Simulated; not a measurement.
## CsGdS2: geometry relaxation (part 1 of 3)

The run: geometry relaxation of CsGdS2 (P1, 16 atoms in the cell). Method and program: DFT PBE, scalar-relativistic, plane waves, PAW, spin-polarised.

The structure was built on a prototype by a generator; it need not be a known phase. It belongs to a series of runs on one base structure; here: the perfect supercell shaken and relaxed. Figures and captions count atoms from 1; the log counts them from 0 in places.

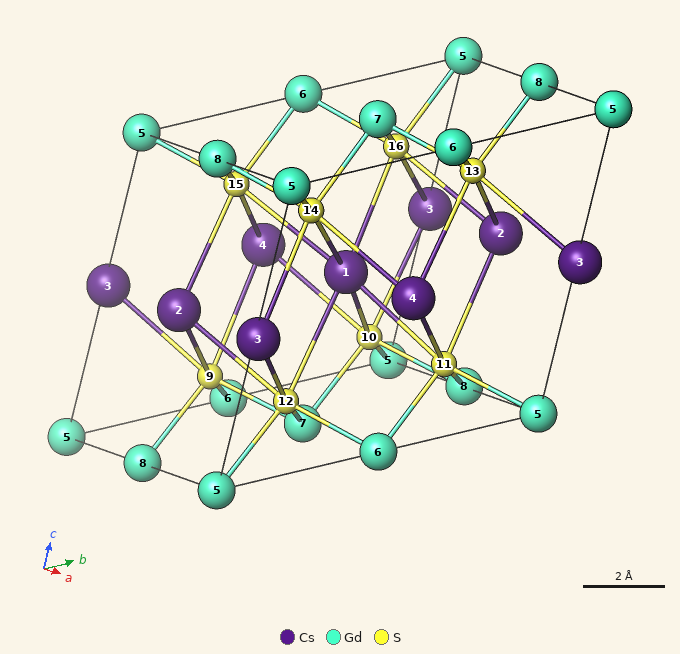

**Figure 1.** The structure as given in the input (ball-and-stick view of the cell of the calculation, set on other vectors, seen slightly off an axis; atoms are numbered from 1 in the order of the input). An atom can appear more than once, as a periodic image.

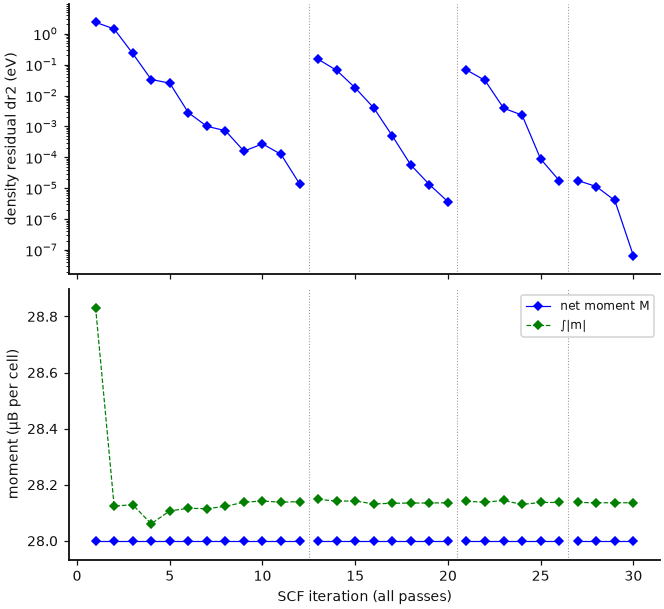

**Figure 2.** Convergence of the self-consistent field: density residual dr2 and magnetic moment against the SCF iteration. The dotted lines part the SCF passes of the relaxation: geometry steps, rejected trials and re-solves on a re-selected basis. The passes take 12, 8, 6 and 4 iterations. The net moment stays at 28.0 μB per cell.

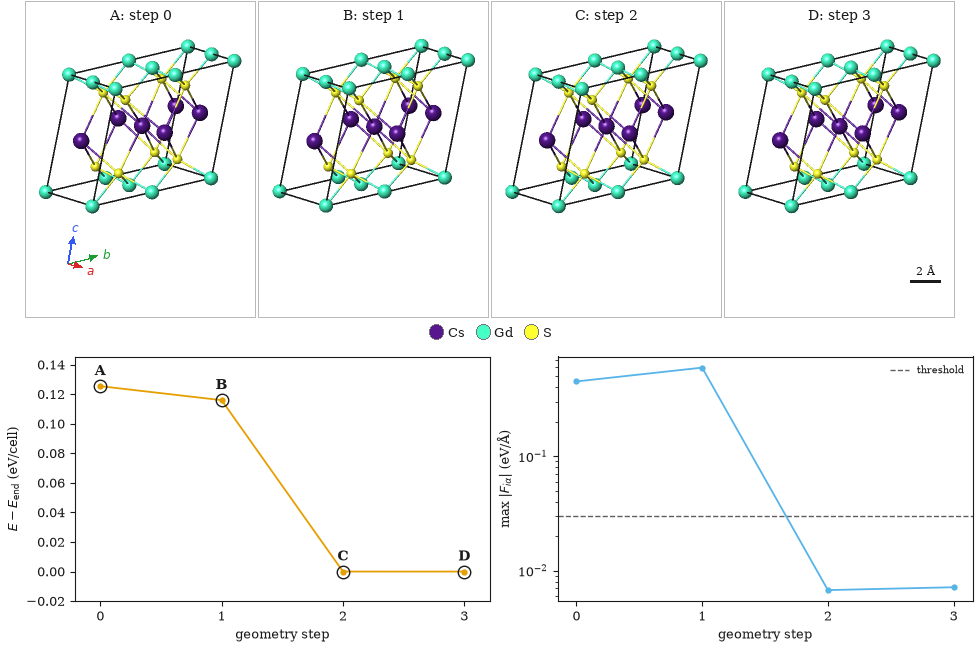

**Figure 3.** Frames of the relaxation (ball-and-stick view of the cell of the calculation, seen slightly off an axis) above the curves, on which the letters mark them (the first geometry is step 0 here and step 1 in the log).

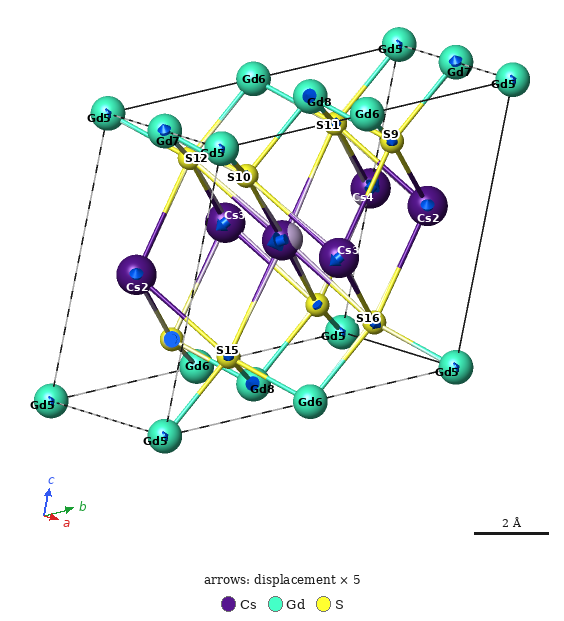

**Figure 4.** Start (faint) and end (solid) with the displacements as blue arrows, magnified 5 times (ball-and-stick view of the cell of the calculation, seen slightly off an axis). Cs1 moves most: 0.12 Å. By element the largest moves are Cs 0.12 Å, S 0.08 Å, Gd 0.07 Å. The cell doesn't change. Among the contacts that change: Cs2–S13 3.380 → 3.505 Å, Cs1–S16 3.382 → 3.507 Å, Cs4–S14 3.413 → 3.507 Å, Cs1–S11 3.418 → 3.508 Å. Among the angles that change: S10–Cs1–S14 175.2° → 179.9°, S11–Cs1–S16 111.4° → 107.4°, S9–Gd8–S13 175.9° → 179.9°. The space group (tolerance 0.01 Å) goes from P1 (No. 1) to R-3m (No. 166). The energy falls by 0.125 eV per cell of the calculation in 3 geometry steps. The largest force component goes from 0.45 to 0.0072 eV/Å. (Atoms are counted from 1 in the order of the input.)

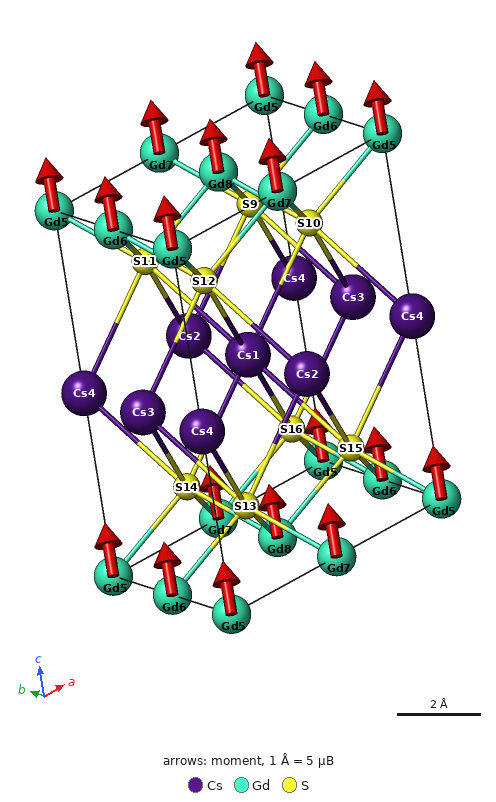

**Figure 5.** Magnetic moments of the sites as red arrows (ball-and-stick view of the cell of the calculation, seen slightly off an axis; atoms are numbered from 1 in the order of the input); small moments hardly show. The run is collinear, so the axis drawn is arbitrary. Site moments: all 4 Gd atoms (6.90 μB). They are counted near the atoms and needn't add up to the moment of the cell.

These pictures come from the run below.

The input
```yaml
crystal:
  lattice:
    - [4.1581480207, 7.2021236373, 0.0]
    - [-4.1581480207, 7.2021236373, 0.0]
    - [0.0, 4.8014157582, 8.0540391655]
  atoms:
    - { symbol: Cs, position: [0.5035819595, 0.5129797923, 0.5017130138] }
    - { symbol: Cs, position: [0.4971303331, 1.0039253774, 0.4934519819] }
    - { symbol: Cs, position: [0.9951484407, 0.5105104306, 0.5039086684] }
    - { symbol: Cs, position: [0.0102989159, -0.0094433306, 0.4953610477] }
    - { symbol: Gd, position: [0.0005762074, -0.0020622597, -0.0007576205], spin: 7.59 }
    - { symbol: Gd, position: [0.0005986618, 0.5011133462, -0.0013252403], spin: 7.59 }
    - { symbol: Gd, position: [0.4992753909, 0.0043512847, -0.0072953937], spin: 7.59 }
    - { symbol: Gd, position: [0.4930284825, 0.5076770867, -0.0043359085], spin: 7.59 }
    - { symbol: S, position: [0.7217962566, 0.7296549558, 0.8203822461] }
    - { symbol: S, position: [0.7285123495, 0.2232962567, 0.8178800001] }
    - { symbol: S, position: [0.2257030194, 0.7235225317, 0.8180244388] }
    - { symbol: S, position: [0.2289047843, 0.2315397885, 0.817123641] }
    - { symbol: S, position: [0.2826041568, 0.2683878167, 0.1844835509] }
    - { symbol: S, position: [0.2731238713, 0.7702049352, 0.1857801623] }
    - { symbol: S, position: [0.7677955666, 0.2741751633, 0.1855486926] }
    - { symbol: S, position: [0.7697034411, 0.7678292266, 0.1875978581] }
basis:
  ecutwfc: 420
  xc_grid: 2
kpoints:
  mp_grid: { grid: [2, 2, 2], shift: [0.0, 0.0, 0.0] }
hamiltonian:
  xc: pbe
scf:
  occupations: { method: gaussian, width: 0.02 }
  lower_state_search: "off"
output:
  forces: true
  stress: false
  eigenvalues: true
  populations: true
  hubbard: { sites: [{ species: Gd, l: f }] }
magnetization:
  spin_polarized: true
relax:
  adjacent_minimum: "off"
  f_tol: 0.03
  max_steps: 25
```

Launch command:
```bash
dft run input.yaml --threads 8 --pin off --max-ram 14336MiB --backend cpu --events-out ev --progress --plain --runs-dir out
```

The program's output
```
Gd: projections on atomic orbitals take those of the free atom [Kr 4d10] 4f7 5s2 5p6 5d1 6s2, of charge +0.00 (hamiltonian.pseudopotentials.projection_atoms); the dataset's partial waves leave at most 2.5e-4 of an orbital's norm unspanned inside its sphere
Engine: dft, aarch64-unknown-linux-gnu
Pseudopotentials: kind: paw
Pseudopotential: Cs, paw, valence charge 9, recommended cutoff 420 eV (normal), Cs.paw
Pseudopotential: Gd, paw, valence charge 18, recommended cutoff 420 eV (normal), Gd.paw
Pseudopotential: S, paw, valence charge 6, recommended cutoff 420 eV (normal), S.paw
Functional definition: PBE
  parameter kappa = 0.804
  parameter beta = 0.06672455060314922
  exchange = pbe_x(kappa = kappa, mu = beta*pi^2/3)
  correlation = pbe_c(beta = beta)
Crystal: 16 atoms, lattice volume = 482.397 Å³
Basis set: ecut = 420 eV, 9429 PW (Γ), exchange–correlation on 120×120×128 points (8 copies of the dense FFT grid, shifted against one another)
Bands: 112, of which v1, the nominal top of the filled ones, is band 78 counted from 1 (77 counted from 0)
Symmetry: 1 space group operations
Space group: P1 (ITA 1), of the structure as read, at distance tolerance 7.8e-5 Å
Magnetic group: BNS 1.1 (UNI 1), of the structure as read, at distance tolerance 7.8e-5 Å
k-points: 8
Non-local potential: Cs, projectors of the file, l = 0: 3, l = 1: 2, l = 2: 2, l = 3: 2
Non-local potential: Gd, projectors of the file, l = 0: 3, l = 1: 2, l = 2: 2, l = 3: 3
Non-local potential: S, projectors of the file, l = 0: 2, l = 1: 2, l = 2: 2
PAW form: soft (Blöchl's): semilocal exchange-correlation on the pseudo side does not see the compensation charge
PAW one-centre angular grid: Cs, 194 points (default); XC on 64 Gauss nodes
PAW one-centre angular grid: Gd, 590 points (default); XC on 64 Gauss nodes
PAW one-centre angular grid: S, 110 points (default); XC on 64 Gauss nodes
Initial density: superposition of atomic densities (chi_scale 0.1, normalization cell, long waves kept (reshape's long-wave potential 0.11 eV rms))
Starting moments: Σ|m| = 30.36 μB on 4 of 16 sites
Initial wavefunctions: pseudopotential atomic-orbital guess
Functional: x = pbe(κ = 0.804, μ = 0.2195149727645171), c = pbe(β = 0.06672455060314922)
iter 1 solved again at ethr=1.47e-3 eV; its pass at ethr=3.10e-3 eV (dr2=2.29e0 eV) is discarded
SCF iter   1: F=—  HF=-67245.447641 eV  |F-HF|=—  |Δ(HF+E_count)|=         —  Δρ=1.30e-1 (↑1.22e-1 ↓1.30e-1)  dr2=2.34e0  dr2_m=6.95e1  M=28.000 μB ∫|m|=28.832 μB  β_m=1.00  ethr=1.47e-3  ⟨swp⟩=2.2  Hψ=9792  notcnv=0
preconditioner: auto → Resta (q_TF=auto, 2.260 Å⁻¹)  ε∞=5.9  [insulator: Δε(μ)=0.811 eV  Ē_g=8.642 eV  σ=0.020 eV  W_gap=1.00  n_scr=94 (ndim 8)  ℏωp=19.1 eV  f_vac=0.000  D(μ)=0.00/eV (n_scr^D=0)  ε∞_Penn≈5.9]
spin=Collinear: Resta preconditioning applied to the charge; magnetization (m = ρ↑ − ρ↓) channel mixes plain (no charge-response kernel on spin).
SCF iter   2: F=—  HF=-67234.966440 eV  |F-HF|=—  |Δ(HF+E_count)|=    1.05e1  Δρ=1.50e-2 (↑1.10e-2 ↓1.50e-2)  dr2=1.43e0  dr2_m=4.38e-1  M=28.000 μB ∫|m|=28.124 μB  β_m=1.00  ethr=1.47e-3  ⟨swp⟩=4.1  Hψ=4931  notcnv=0  defer=75
SCF iter   3: F=—  HF=-67245.532802 eV  |F-HF|=—  |Δ(HF+E_count)|=    1.06e1  Δρ=4.16e-3 (↑2.19e-3 ↓4.16e-3)  dr2=2.30e-1  dr2_m=1.92e-2  M=28.000 μB ∫|m|=28.129 μB  β_m=1.00  ethr=9.17e-4  ⟨swp⟩=2.8  Hψ=3457  notcnv=0  defer=235
SCF iter   4: F=—  HF=-67251.789369 eV  |F-HF|=—  |Δ(HF+E_count)|=    6.26e0  Δρ=2.23e-3 (↑1.01e-3 ↓2.23e-3)  dr2=3.30e-2  dr2_m=4.74e-3  M=28.000 μB ∫|m|=28.061 μB  β_m=0.30  ethr=1.47e-4  ⟨swp⟩=3.0  Hψ=3614  notcnv=0  defer=251
SCF iter   5: F=—  HF=-67254.942652 eV  |F-HF|=—  |Δ(HF+E_count)|=    3.15e0  Δρ=1.33e-3 (↑1.33e-3 ↓1.31e-3)  dr2=2.52e-2  dr2_m=3.42e-3  M=28.000 μB ∫|m|=28.107 μB  β_m=1.00  ethr=2.12e-5  ⟨swp⟩=3.1  Hψ=3556  notcnv=0  defer=251
SCF iter   6: F=—  HF=-67256.422402 eV  |F-HF|=—  |Δ(HF+E_count)|=    1.48e0  Δρ=6.76e-4 (↑6.76e-4 ↓4.72e-4)  dr2=2.80e-3  dr2_m=9.80e-4  M=28.000 μB ∫|m|=28.116 μB  β_m=1.00  ethr=1.61e-5  ⟨swp⟩=3.1  Hψ=3399  notcnv=0  defer=251
SCF iter   7: F=—  HF=-67257.148934 eV  |F-HF|=—  |Δ(HF+E_count)|=   7.27e-1  Δρ=3.67e-4 (↑2.30e-4 ↓3.67e-4)  dr2=1.01e-3  dr2_m=1.34e-4  M=28.000 μB ∫|m|=28.115 μB  β_m=0.30  ethr=1.79e-6  ⟨swp⟩=2.1  Hψ=3284  notcnv=0  defer=251
Mixer restart at iter 7: flushing history
spin-set hold released at iteration 7 (site moments contracting): the magnetisation degrees of freedom join the quasi-Newton model from the next iteration; the mixer history was flushed
SCF iter   8: F=—  HF=-67257.497887 eV  |F-HF|=—  |Δ(HF+E_count)|=   3.49e-1  Δρ=3.14e-4 (↑2.33e-4 ↓3.14e-4)  dr2=7.30e-4  dr2_m=2.03e-4  M=28.000 μB ∫|m|=28.123 μB  β_m=0.65  ethr=6.49e-7  ⟨swp⟩=2.5  Hψ=3341  notcnv=0  defer=251
SCF iter   9: F=—  HF=-67257.848957 eV  |F-HF|=—  |Δ(HF+E_count)|=   3.51e-1  Δρ=2.19e-4 (↑2.19e-4 ↓1.82e-4)  dr2=1.59e-4  dr2_m=1.44e-4  M=28.000 μB ∫|m|=28.138 μB  β_m=0.80  ethr=4.68e-7  ⟨swp⟩=3.0  Hψ=4318  notcnv=0  defer=251
SCF iter  10: F=—  HF=-67257.849005 eV  |F-HF|=—  |Δ(HF+E_count)|=   4.85e-5  Δρ=1.39e-4 (↑1.39e-4 ↓9.85e-5)  dr2=2.73e-4  dr2_m=1.07e-5  M=28.000 μB ∫|m|=28.142 μB  β_m=0.77  ethr=1.02e-7  ⟨swp⟩=2.1  Hψ=3178  notcnv=0  defer=251
SCF iter  11: F=—  HF=-67257.848994 eV  |F-HF|=—  |Δ(HF+E_count)|=   1.10e-5  Δρ=1.12e-4 (↑4.03e-5 ↓1.12e-4)  dr2=1.25e-4  dr2_m=6.60e-6  M=28.000 μB ∫|m|=28.138 μB  β_m=0.63  ethr=1.02e-7  ⟨swp⟩=2.0  Hψ=3013  notcnv=0  defer=251
SCF iter  12: F=-67257.848941 eV  HF=-67257.848951 eV  |F-HF|=9.97e-6  |Δ(HF+E_count)|=   4.35e-5  Δρ=3.79e-5 (↑1.35e-5 ↓3.79e-5)  dr2=1.39e-5  dr2_m=9.59e-7  M=28.000 μB ∫|m|=28.140 μB  ethr=1.44e-8  ⟨swp⟩=13.5  Hψ=10443  notcnv=0
SCF 1 converged in 12 iterations: F = -67257.848941 eV  dr2 = 1.39e-5
  greatest PAW one-centre occupation: 0.999 electrons in one spin orbital (limit 2), on the Gd atom at site 6 (counted from 0), in its partial waves of l = 0
relax step   1: F+E_penalty+E_count = -67257.84894090 eV  Δ(F+E_penalty+E_count) = +0.000e0 eV  max|allowed force component| = 4.508e-1 eV/Å  Δτ_max = 0.0000 Å  (12 SCF iters, dr2 threshold 2.25e-5 eV, accepted)
Initial density: handed on by an earlier stage of this run
Starting moments: Σ|m| = 30.36 μB on 4 of 16 sites; this step starts from the density that it was given
Initial wavefunctions: those handed on with the density
iter 1 solved again at ethr=9.58e-5 eV; its pass at ethr=3.10e-3 eV (dr2=1.49e-1 eV) is discarded
```

Run time: the PBE relaxation behind this (16 atoms in its input) needed 43 s (wall time) on 8 threads of Arm Neoverse V1, with a peak memory of 2.4 GiB. The host was shared, so the time is rough. The program was a development build.
